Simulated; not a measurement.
# Simulated STM of Mg(0001)-(2x2)-Gd, hcp site

What would an STM show on Mg(0001)-(2x2)-Gd, hcp site at several biases?

Calculated with an electronic-structure code; plane-wave DFT, PBE-D3(BJ), built-in PAW, in the first sound run; inputs show where later runs differ.

## Step 1: The starting structure

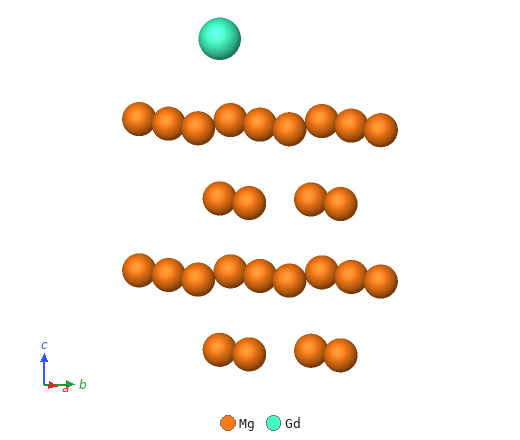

The cell as given, from the side, with the c axis up (magnesium orange, gadolinium teal). Some periodic images of atoms are drawn too.

The cell holds 17 atoms: 16 Mg and 1 Gd. Its edges and angles: a = 6.420 Å, b = 6.420 Å, c = 27.714 Å, α = 90.0°, β = 90.0°, γ = 60.0°. Vacuum lies along c.

## Step 2: Relaxing the slab

The structure is relaxed first, because levels and dipoles at a surface follow the positions of the outer atoms.

The input, input.yaml:

```yaml
crystal:
  lattice:
    - [6.42, 0.0, 0.0]
    - [3.21, 5.5598830923, 0.0]
    - [0.0, 0.0, 27.7137742284]
  atoms:
    - { symbol: Mg, position: [0.33333333, 0.33333333, 0.3067066914] }
    - { symbol: Mg, position: [0.33333333, 0.83333333, 0.3067066914] }
    - { symbol: Mg, position: [0.83333333, 0.33333333, 0.3067066914] }
    - { symbol: Mg, position: [0.83333333, 0.83333333, 0.3067066914] }
    - { symbol: Mg, position: [0.0, 0.0, 0.4007581179] }
    - { symbol: Mg, position: [0.0, 0.5, 0.4007581179] }
    - { symbol: Mg, position: [0.5, 0.0, 0.4007581179] }
    - { symbol: Mg, position: [0.5, 0.5, 0.4007581179] }
    - { symbol: Mg, position: [0.33333333, 0.33333333, 0.4948095444] }
    - { symbol: Mg, position: [0.33333333, 0.83333333, 0.4948095444] }
    - { symbol: Mg, position: [0.83333333, 0.33333333, 0.4948095444] }
    - { symbol: Mg, position: [0.83333333, 0.83333333, 0.4948095444] }
    - { symbol: Mg, position: [0.0, 0.0, 0.5888609709] }
    - { symbol: Mg, position: [0.0, 0.5, 0.5888609709] }
    - { symbol: Mg, position: [0.5, 0.0, 0.5888609709] }
    - { symbol: Mg, position: [0.5, 0.5, 0.5888609709] }
    - { symbol: Gd, position: [0.3333333333, 0.3333333333, 0.6932933086], spin: 7.0 }
magnetization:
  spin_polarized: true
kpoints:
  mp_grid: { grid: [5, 5, 1] }
hamiltonian:
  xc: pbe
  dispersion: d3bj
scf:
  occupations: { method: fermi_dirac, width: 0.1 }
  convergence: { dr2_threshold: 1.0e-08 }
efield:
  axis: 3
  dipole_correction: true
  ramp_position: 0.97
  ramp_width: 0.06
relax:
  f_tol: 0.015
  max_steps: 90
  constraints: [{ sites: [0, 1, 2, 3, 4, 5, 6, 7] }]
output:
  write_potential: true
  write_density: true
  volumetric_format: npy
```

Launch:

```console
> dft run input.yaml --threads 4 --pin off --max-ram 12288MiB --backend cpu --events-out ev --progress --plain --runs-dir out
```

Numbers of over 12 decimals in the logs are rounded to 6 here.

Output:

```text
Engine: dft, aarch64-unknown-linux-gnu
Pseudopotentials: kind: paw
Pseudopotential: Mg, paw, valence charge 10, recommended cutoff 420 eV (normal), Mg.paw
Pseudopotential: Gd, paw, valence charge 18, recommended cutoff 420 eV (normal), Gd.paw
Functional definition: PBE
  parameter kappa = 0.804
  parameter beta = 0.066725
  exchange = pbe_x(kappa = kappa, mu = beta*pi^2/3)
  correlation = pbe_c(beta = beta)
Crystal: 17 atoms, lattice volume = 989.228 Å³
Basis set: ecut = 420 eV, 19437 PW (Γ), exchange–correlation on 90×90×384 points (8 copies of the dense FFT grid, shifted against one another)
Bands: 111, of which v1, the nominal top of the filled ones, is band 89 counted from 1 (88 counted from 0)
Symmetry: 6 space group operations
k-points: 5 of 25 (time reversal used)
Non-local potential: Mg, projectors of the file, l = 0: 3, l = 1: 2, l = 2: 1
Non-local potential: Gd, projectors of the file, l = 0: 3, l = 1: 2, l = 2: 2, l = 3: 3
PAW form: soft (Blöchl's): semilocal exchange-correlation on the pseudo side does not see the compensation charge
PAW one-centre angular grid: Mg, 110 points (default); XC on 64 Gauss nodes
PAW one-centre angular grid: Gd, 590 points (default); XC on 64 Gauss nodes
Initial density: superposition of atomic densities (neutral atoms: chi_scale 0, normalization atom)
Starting moments: Σ|m| = 7 μB on 1 of 17 sites
Initial wavefunctions: pseudopotential atomic-orbital guess
Functional: x = pbe(κ = 0.804, μ = 0.219515), c = pbe(β = 0.066725)
SCF iter   1: F=—  HF=-40114.613287 eV  |F-HF|=—  |Δ(HF+E_count)|=         —  Δρ=6.54e-3 (↑6.54e-3 ↓6.15e-3)  dr2=2.49e1  dr2_m=6.76e-2  M=6.847 μB ∫|m|=6.892 μB  β_m=1.00  ethr=3.10e-3  p=0.000 e·Å  D=1.57e-7 V/Å  ΔV_dip=-0.00 eV  dr2_dipole=6.33e0  V_vac-E_F(+/−)=4.50/4.50 eV  ⟨swp⟩=13.8  Hψ=6564  notcnv=0
Mixer restart at iter 1: flushing history
efield: sawtooth ramp at fractional position 0.9700 (set: `efield.ramp_position`, or a place that a band, a saddle search or an elastic batch's reference lends), width 0.0600; the density the first Hamiltonian is built on has a dipole p = 0.000 e·Å; the dipole correction subtracts the counter field D = 1.57e-7 V/Å, which shifts the + side's vacuum level by -0.00 eV against the − side's; the planar-averaged density in the ramp window peaks in size at 5.2e-7 e/Å³
preconditioner: auto → LDOS  [metal: Δε(μ)=0.036 eV  Ē_g=4.472 eV  σ=0.100 eV  W_gap=0.09  n_scr=138 (ndim 8)  ℏωp=7.7 eV  f_vac=0.500  D(μ)=13.34/eV (n_scr^D=66)]
spin=Collinear: LDOS preconditioning applied to the charge; magnetization (m = ρ↑ − ρ↓) channel mixes plain (no charge-response kernel on spin).
SCF iter   2: F=—  HF=-40113.283963 eV  |F-HF|=—  |Δ(HF+E_count)|=    1.33e0  Δρ=4.56e-3 (↑4.56e-3 ↓3.93e-3)  dr2=7.12e0  dr2_m=1.22e-2  M=6.975 μB ∫|m|=7.010 μB  β_m=0.42  ethr=3.10e-3  p=0.206 e·Å  D=3.78e-2 V/Å  ΔV_dip=-1.05 eV  dr2_dipole=1.03e0  V_vac-E_F(+/−)=3.25/4.30 eV  ⟨swp⟩=3.1  Hψ=1834  notcnv=0  defer=1
density mixer auto → msr1: a metal under ldos (density of states about μ 1.58 of a free-electron gas's, 138 screened modes)
SCF iter   3: F=—  HF=-40112.905264 eV  |F-HF|=—  |Δ(HF+E_count)|=   3.79e-1  Δρ=3.79e-3 (↑3.79e-3 ↓3.02e-3)  dr2=1.23e0  dr2_m=7.49e-2  M=7.131 μB ∫|m|=7.188 μB  β_m=0.57  ethr=3.10e-3  p=0.353 e·Å  D=6.45e-2 V/Å  ΔV_dip=-1.79 eV  dr2_dipole=1.12e0  V_vac-E_F(+/−)=2.27/4.06 eV  ⟨swp⟩=4.6  Hψ=2073  notcnv=0  defer=1
SCF iter   4: F=—  HF=-40112.900928 eV  |F-HF|=—  |Δ(HF+E_count)|=   4.34e-3  Δρ=1.41e-3 (↑1.41e-3 ↓1.17e-3)  dr2=2.71e-1  dr2_m=2.76e-3  M=7.179 μB ∫|m|=7.236 μB  β_m=0.67  ethr=6.92e-4  p=0.222 e·Å  D=4.06e-2 V/Å  ΔV_dip=-1.12 eV  dr2_dipole=2.35e-2  V_vac-E_F(+/−)=2.75/3.87 eV  ⟨swp⟩=4.5  Hψ=1786  notcnv=0
SCF iter   5: F=—  HF=-40112.907416 eV  |F-HF|=—  |Δ(HF+E_count)|=   6.49e-3  Δρ=7.38e-4 (↑7.38e-4 ↓5.62e-4)  dr2=4.07e-2  dr2_m=1.19e-3  M=7.288 μB ∫|m|=7.356 μB  β_m=0.69  ethr=1.52e-4  p=0.208 e·Å  D=3.80e-2 V/Å  ΔV_dip=-1.05 eV  dr2_dipole=1.67e-4  V_vac-E_F(+/−)=2.76/3.81 eV  ⟨swp⟩=1.9  Hψ=1365  notcnv=0
SCF iter   6: F=—  HF=-40112.911330 eV  |F-HF|=—  |Δ(HF+E_count)|=   3.91e-3  Δρ=2.90e-4 (↑2.90e-4 ↓2.29e-4)  dr2=5.98e-3  dr2_m=3.03e-4  M=7.377 μB ∫|m|=7.454 μB  β_m=0.77  ethr=2.29e-5  p=0.197 e·Å  D=3.60e-2 V/Å  ΔV_dip=-1.00 eV  dr2_dipole=1.14e-3  V_vac-E_F(+/−)=2.76/3.76 eV  ⟨swp⟩=2.0  Hψ=1575  notcnv=0
SCF iter   7: F=—  HF=-40112.913800 eV  |F-HF|=—  |Δ(HF+E_count)|=   2.47e-3  Δρ=2.21e-4 (↑2.21e-4 ↓9.70e-5)  dr2=4.50e-3  dr2_m=1.09e-4  M=7.453 μB ∫|m|=7.537 μB  β_m=0.67  ethr=3.36e-6  p=0.196 e·Å  D=3.58e-2 V/Å  ΔV_dip=-0.99 eV  dr2_dipole=2.99e-3  V_vac-E_F(+/−)=2.75/3.74 eV  ⟨swp⟩=2.1  Hψ=1656  notcnv=0
SCF iter   8: F=—  HF=-40112.914177 eV  |F-HF|=—  |Δ(HF+E_count)|=   3.77e-4  Δρ=7.62e-5 (↑7.62e-5 ↓6.88e-5)  dr2=5.38e-3  dr2_m=7.67e-6  M=7.519 μB ∫|m|=7.611 μB  β_m=0.83  ethr=2.53e-6  p=0.197 e·Å  D=3.60e-2 V/Å  ΔV_dip=-1.00 eV  dr2_dipole=3.61e-3  V_vac-E_F(+/−)=2.73/3.73 eV  ⟨swp⟩=2.0  Hψ=1568  notcnv=0
SCF iter   9: F=—  HF=-40112.913929 eV  |F-HF|=—  |Δ(HF+E_count)|=   2.48e-4  Δρ=3.26e-5 (↑2.62e-5 ↓3.26e-5)  dr2=5.30e-5  dr2_m=2.02e-6  M=7.517 μB ∫|m|=7.609 μB  β_m=0.79  ethr=2.53e-6  p=0.189 e·Å  D=3.46e-2 V/Å  ΔV_dip=-0.96 eV  dr2_dipole=2.92e-5  V_vac-E_F(+/−)=2.77/3.73 eV  ⟨swp⟩=1.6  Hψ=1120  notcnv=0
SCF iter  10: F=—  HF=-40112.913925 eV  |F-HF|=—  |Δ(HF+E_count)|=   3.44e-6  Δρ=1.16e-5 (↑1.16e-5 ↓9.06e-6)  dr2=1.43e-5  dr2_m=5.95e-7  M=7.513 μB ∫|m|=7.605 μB  β_m=0.89  ethr=2.98e-8  p=0.190 e·Å  D=3.47e-2 V/Å  ΔV_dip=-0.96 eV  dr2_dipole=8.27e-6  V_vac-E_F(+/−)=2.76/3.73 eV  ⟨swp⟩=2.1  Hψ=1888  notcnv=0
SCF iter  11: F=—  HF=-40112.913932 eV  |F-HF|=—  |Δ(HF+E_count)|=   6.54e-6  Δρ=1.23e-5 (↑1.23e-5 ↓5.81e-6)  dr2=9.98e-6  dr2_m=3.67e-7  M=7.517 μB ∫|m|=7.608 μB  β_m=0.76  ethr=8.01e-9  p=0.190 e·Å  D=3.47e-2 V/Å  ΔV_dip=-0.96 eV  dr2_dipole=4.19e-6  V_vac-E_F(+/−)=2.77/3.73 eV  ⟨swp⟩=2.0  Hψ=1861  notcnv=0
SCF iter  12: F=—  HF=-40112.913934 eV  |F-HF|=—  |Δ(HF+E_count)|=   1.77e-6  Δρ=6.19e-6 (↑5.97e-6 ↓6.19e-6)  dr2=1.49e-6  dr2_m=2.16e-7  M=7.522 μB ∫|m|=7.614 μB  β_m=0.81  ethr=5.61e-9  p=0.190 e·Å  D=3.47e-2 V/Å  ΔV_dip=-0.96 eV  dr2_dipole=5.74e-7  V_vac-E_F(+/−)=2.77/3.73 eV  ⟨swp⟩=2.0  Hψ=1860  notcnv=0
SCF iter  13: F=—  HF=-40112.913937 eV  |F-HF|=—  |Δ(HF+E_count)|=   3.59e-6  Δρ=7.34e-6 (↑7.34e-6 ↓5.44e-6)  dr2=2.14e-6  dr2_m=2.48e-7  M=7.521 μB ∫|m|=7.613 μB  β_m=0.91  ethr=8.36e-10  p=0.190 e·Å  D=3.47e-2 V/Å  ΔV_dip=-0.96 eV  dr2_dipole=7.90e-7  V_vac-E_F(+/−)=2.77/3.73 eV  ⟨swp⟩=2.3  Hψ=1889  notcnv=0
[...]
SCF iter   6: F=—  HF=-40113.093831 eV  |F-HF|=—  |Δ(HF+E_count)|=   3.34e-7  Δρ=4.54e-6 (↑4.54e-6 ↓2.74e-6)  dr2=3.01e-7  dr2_m=1.06e-7  M=7.791 μB ∫|m|=7.884 μB  β_m=0.91  ethr=2.91e-9  p=0.228 e·Å  D=4.17e-2 V/Å  ΔV_dip=-1.16 eV  dr2_dipole=1.11e-7  V_vac-E_F(+/−)=2.55/3.71 eV  ⟨swp⟩=2.0  Hψ=1684  notcnv=0
SCF iter   7: F=—  HF=-40113.093831 eV  |F-HF|=—  |Δ(HF+E_count)|=   2.12e-7  Δρ=1.26e-6 (↑1.26e-6 ↓6.88e-7)  dr2=5.32e-7  dr2_m=3.11e-9  M=7.790 μB ∫|m|=7.883 μB  β_m=0.91  ethr=1.69e-10  p=0.228 e·Å  D=4.17e-2 V/Å  ΔV_dip=-1.16 eV  dr2_dipole=3.08e-7  V_vac-E_F(+/−)=2.55/3.71 eV  ⟨swp⟩=2.6  Hψ=1749  notcnv=0
SCF iter   8: F=—  HF=-40113.093831 eV  |F-HF|=—  |Δ(HF+E_count)|=   2.13e-8  Δρ=1.12e-6 (↑1.12e-6 ↓5.78e-7)  dr2=1.04e-7  dr2_m=1.03e-9  M=7.790 μB ∫|m|=7.883 μB  β_m=0.84  ethr=1.69e-10  p=0.228 e·Å  D=4.17e-2 V/Å  ΔV_dip=-1.16 eV  dr2_dipole=4.36e-8  V_vac-E_F(+/−)=2.55/3.71 eV  ⟨swp⟩=2.0  Hψ=1697  notcnv=0
SCF iter   9: F=—  HF=-40113.093831 eV  |F-HF|=—  |Δ(HF+E_count)|=   2.02e-9  Δρ=2.34e-7 (↑2.34e-7 ↓2.11e-7)  dr2=1.11e-8  dr2_m=7.54e-11  M=7.790 μB ∫|m|=7.883 μB  β_m=0.85  ethr=5.83e-11  p=0.228 e·Å  D=4.17e-2 V/Å  ΔV_dip=-1.16 eV  dr2_dipole=3.85e-9  V_vac-E_F(+/−)=2.55/3.71 eV  ⟨swp⟩=2.0  Hψ=1376  notcnv=0
SCF iter  10: F=—  HF=-40113.093831 eV  |F-HF|=—  |Δ(HF+E_count)|=  8.29e-10  Δρ=1.75e-7 (↑1.75e-7 ↓1.09e-7)  dr2=1.75e-9  dr2_m=6.11e-11  M=7.790 μB ∫|m|=7.883 μB  β_m=0.71  ethr=6.22e-12  p=0.228 e·Å  D=4.17e-2 V/Å  ΔV_dip=-1.16 eV  dr2_dipole=3.32e-10  V_vac-E_F(+/−)=2.55/3.71 eV  ⟨swp⟩=2.0  Hψ=1726  notcnv=0
SCF iter  11: F=-40113.093831 eV  HF=-40113.093831 eV  |F-HF|=1.68e-9  |Δ(HF+E_count)|=  1.09e-10  Δρ=1.67e-7 (↑8.22e-8 ↓1.67e-7)  dr2=1.42e-9  dr2_m=2.05e-11  M=7.790 μB ∫|m|=7.883 μB  ethr=1.00e-12  p=0.228 e·Å  D=4.17e-2 V/Å  ΔV_dip=-1.16 eV  dr2_dipole=3.12e-10  V_vac-E_F(+/−)=2.55/3.71 eV  ⟨swp⟩=5.2  Hψ=5343  notcnv=0
SCF 6 converged in 11 iterations: F = -40113.093831 eV  dr2 = 1.42e-9
relax step   6: F+E_penalty+E_count = -40113.09383128 eV  Δ(F+E_penalty+E_count) = -7.886e-4 eV  max|allowed force component| = 3.273e-3 eV/Å  Δτ_max = 0.0372 Å  (11 SCF iters, accepted)
NSCF: frozen V_eff on 5 k-points
the band table was solved once a step of the walk had ended and its energy, with any forces and stress, was formed, with the checks that follow a solve (4775 applications of the Hamiltonian). They found nothing against the state; the energy, forces and stress were not computed again (output.eigenvalues in the input reference)
WARN: The output density's exchange-correlation potential varies sharply where the density is thin. Do not read a vacuum level from v_tot or v_xc, or from such a field of the output density. On a cell that repeats whose density bears no net charge and no dipole along the vacuum's axis use v_es (v_loc + v_h of the components); under efield.dipole_correction with no amplitude use v_es + v_field, which holds any externa [...]
SCF converged after 11 iterations
Magnetization: 7.7902 μB (92.8951 up, 85.1049 down)
Absolute magnetization: 7.8834 μB (∫|ρ↑−ρ↓|, with the PAW one-centre terms)
Spin contamination: 0.2924 ħ² per cell (⟨S²⟩ above its minimum at these occupations)
Per-site moments (μB) at R_I (Å): [(0.00146486, 1.319268), (0.00581655, 1.319268), (0.00581655, 1.319268), (0.00581655, 1.319268), (0.0071698, 1.309800), (0.00298454, 1.299237), (0.00298454, 1.299237), (0.00298454, 1.299237), (0.00304536, 1.298748), (0.00611316, 1.279235), (0.00611316, 1.279235), (0.00611316, 1.279235), (-0.00371939, 1.342808), (0.025904, 1.279235), (0.025904, 1.279235), (0.025904, 1.279235), (6.986522, 1.320392)]
Free energy (F): -40113.093831 eV
Harris-Foulkes:  -40113.093831 eV  (|F-HF|=1.68e-9)
Internal energy: -40112.612408 eV  (E = F + TS)
E sigma→0 (E₀):  -40112.853119 eV
Entropy (-TS):   -0.481424 eV (-28.319 meV/atom)
Fermi energy:    0.769165 eV
Dipole field:    D = 0.041677 V/Å  (p = 0.227840 e·Å, saw-weighted, corrected)
Work function:   Φ+ = 2.5527 eV   Φ− = 3.7077 eV
Levels:          The Fermi level and band energies are counted from a zero that moves with the ramp; work functions are not
--- Per-component energies (eV) ---
  E_band       = -6754.637932
  E_kinetic    = 1581.782016
  E_local      = -153247.207316  (includes V_loc(G=0)·N_el)
  E_nonlocal   = 1839.602372
  E_hartree    = 72229.968465
  E_xc         = -675.514871
  E_vxc        = -823.136677  (∫ρ·V_xc dr)
  E_paw        = -11140.391688  (= ΣΔE_a)
  E_vpaw       = -571.618839  (= ΣTr[D̂ρ^β])
  E_aug_tail   = -0.000053  (compensation charges beyond the density's cutoff)
  E_efield     = 0.004748  (sawtooth field / dipole correction)
  E_vefield    = 5.998511  (∫n·V_field dr)
  E_ewald      = 49302.993009
  E_disp       = -3.849090  (pairwise vdW)
  E_smearing   = -0.481424  (= −TS)
  E_closure    = -0.000000  (closes the sum)
  Σ components = -40113.093831   (vs F -40113.093831, Δ=0.00e0)
--- Forces (eV/Å), atoms counted from 1 ---
  atom   1  Mg     0.00000000    -0.00000000     0.02308216
  atom   2  Mg    -0.01060413     0.00612229     0.03168560
  atom   3  Mg     0.00000000    -0.01224459     0.03168560
  atom   4  Mg     0.01060413     0.00612229     0.03168560
  atom   5  Mg    -0.00000000     0.00000000    -0.02429160
  atom   6  Mg    -0.01731736     0.00999818    -0.03002592
  atom   7  Mg    -0.00000000    -0.01999637    -0.03002592
  atom   8  Mg     0.01731736     0.00999818    -0.03002592
  atom   9  Mg     0.00000000     0.00000000    -0.00066447
  atom  10  Mg    -0.00078198     0.00045148     0.00026443
  atom  11  Mg     0.00000000    -0.00090296     0.00026443
  atom  12  Mg     0.00078198     0.00045148     0.00026443
  atom  13  Mg    -0.00000000     0.00000000    -0.00327332
  atom  14  Mg     0.00069370    -0.00040051    -0.00030275
  atom  15  Mg    -0.00000000     0.00080101    -0.00030275
  atom  16  Mg    -0.00069370    -0.00040051    -0.00030275
  atom  17  Gd     0.00000000    -0.00000000     0.00028470
  max |Σ_I F_I| component: 1.54e-6 eV/Å
--- Band table (eV; the first three rows and the last of 10) ---
  k-point 0 ↑: bands = [... 85 lower, -0.8663, -0.5994, -0.4911, -0.4911, -0.4025, -0.4025, -0.3516, 0.3345, ... 18 higher]
  k-point 1 ↑: bands = [... 85 lower, -0.9460, -0.6661, -0.1769, -0.1540, -0.0948, -0.0701, 0.3515, 0.5016, ... 18 higher]
  k-point 2 ↑: bands = [... 85 lower, -1.4841, -0.7006, -0.4389, -0.4046, -0.0854, 0.7097, 0.7812, 0.8150, ... 18 higher]
  k-point 4 ↓: bands = [... 85 lower, 0.9682, 0.9943, 1.0533, 1.0662, 1.0740, 1.0854, 1.0983, 1.1014, ... 18 higher]
--- Relaxed structure (6 steps of the walk, 6 accepted, 0 SCFs on fresh bases) ---
  F+E_penalty+E_count = -40113.09383128 eV   max|allowed force component| = 3.273e-3 eV/Å
  atoms:
    - { symbol: Mg, position: [0.333333, 0.333333, 0.306707] }
    - { symbol: Mg, position: [0.333333, 0.833333, 0.306707] }
    - { symbol: Mg, position: [0.833333, 0.333333, 0.306707] }
    - { symbol: Mg, position: [0.833333, 0.833333, 0.306707] }
    - { symbol: Mg, position: [7.619177786223648e-18, 7.61917778622365e-18, 0.4007581179] }
    - { symbol: Mg, position: [-5.551115123125783e-17, 0.500000, 0.4007581179] }
    - { symbol: Mg, position: [0.5, 7.61917778622365e-18, 0.4007581179] }
    - { symbol: Mg, position: [0.500000, 0.500000, 0.4007581179] }
    - { symbol: Mg, position: [0.333333, 0.333333, 0.492651] }
    - { symbol: Mg, position: [0.328808, 0.835596, 0.494437] }
    - { symbol: Mg, position: [0.835596, 0.328808, 0.494437] }
    - { symbol: Mg, position: [0.835596, 0.835596, 0.494437] }
    - { symbol: Mg, position: [7.619177786223648e-18, 7.61917778622365e-18, 0.603555] }
    - { symbol: Mg, position: [-0.00307383, 0.501537, 0.584039] }
    - { symbol: Mg, position: [0.501537, -0.00307383, 0.584039] }
    - { symbol: Mg, position: [0.501537, 0.501537, 0.584039] }
    - { symbol: Gd, position: [0.333333, 0.333333, 0.677770] }
```

The job ended after 3.9 min (4 threads of Arm Neoverse V2, shared host; peak memory 2.6 GiB).

The steps of the relaxation:

```csv
step,energy less that of the first step (eV),largest force component (eV/Å)
1,0.0000,0.6053
2,-0.1058,0.4383
3,-0.1611,0.1200
4,-0.1779,0.0373
5,-0.1791,0.0239
6,-0.1799,0.0033
```

Forces are held to the 6 operations that the run works with; a distortion that breaks them can't arise in this run.

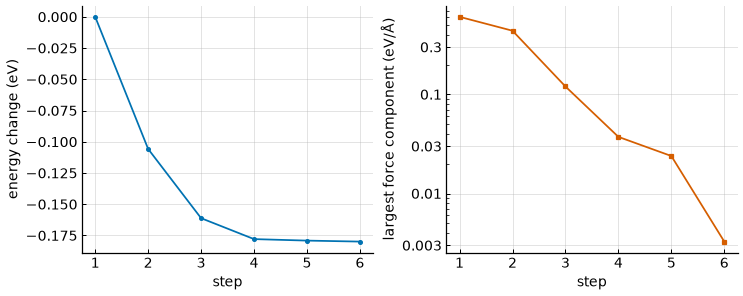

Energy and largest force along the relaxation.

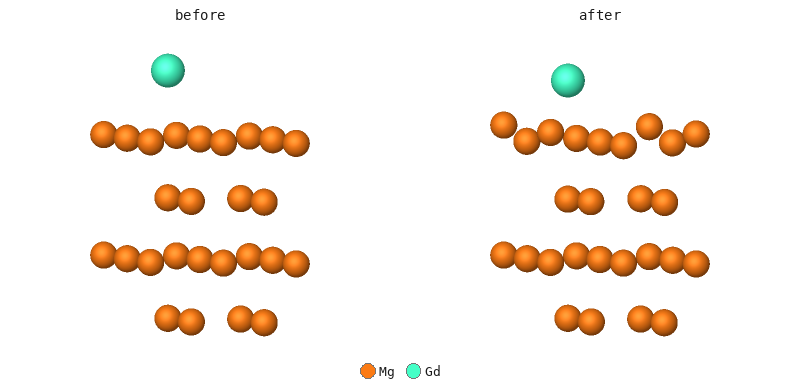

The structure before and after the relaxation, drawn at the same scale.

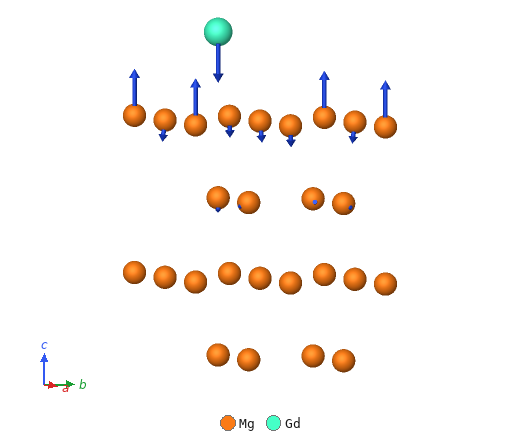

Displacements in the relaxation, exaggerated; the longest in the cell stands for 0.43 Å. Some periodic images of atoms are drawn too.

The atoms that moved most (Å):

```csv
atom,dx,dy,dz,length
Gd17,0.000,0.000,-0.430,0.430
Mg13,0.000,0.000,0.407,0.407
Mg16,0.015,0.009,-0.134,0.135
Mg14,-0.015,0.009,-0.134,0.135
Mg15,0.000,-0.017,-0.134,0.135
Mg9,0.000,0.000,-0.060,0.060
Mg12,0.022,0.013,-0.010,0.027
Mg11,0.000,-0.025,-0.010,0.027
```

Numbers from this step:

```
energy at zero smearing        : -40112.8531 eV
total moment                   : 7.790 μB
work function, upper face      : 2.553 eV
work function, lower face      : 3.708 eV
dipole along the normal        : 0.2278 e·Å
step between the vacuum levels : -1.155 eV
```

Site moment by atom:

```csv
atom,site moment (μB)
Mg1,0.00
Mg2,0.01
Mg3,0.01
Mg4,0.01
Mg5,0.01
Mg6,0.00
Mg7,0.00
Mg8,0.00
Mg9,0.00
Mg10,0.01
Mg11,0.01
Mg12,0.01
Mg13,0.00
Mg14,0.03
Mg15,0.03
Mg16,0.03
Gd17,6.99
```

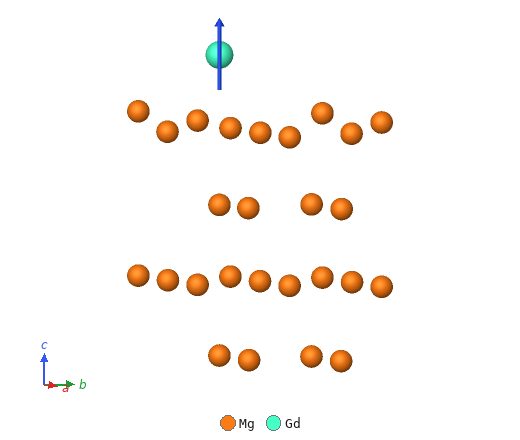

Site moment as arrows, the longest 6.99 μB. Up and down stand for the sign. Arrows give size and sign along the axis of quantisation, drawn up and down the page. Some periodic images of atoms are drawn too.

The relaxation took 6 steps and lowered the energy by 0.18 eV; the largest force on the free atoms ends at 0.0033 eV/Å.

The work function of the upper face is 2.55 eV.

(Part 1 of 4 ends here.)

[Logs are printed without paths, hosts, clocks, repeated set-up lines and the standing remarks that a program may print on its own settings, such as how far it seeks lower states.]

[Hosts, paths, dates, database ids (printed as entryN), source tags and the programs' standing remarks are cut or masked in the printed files.]
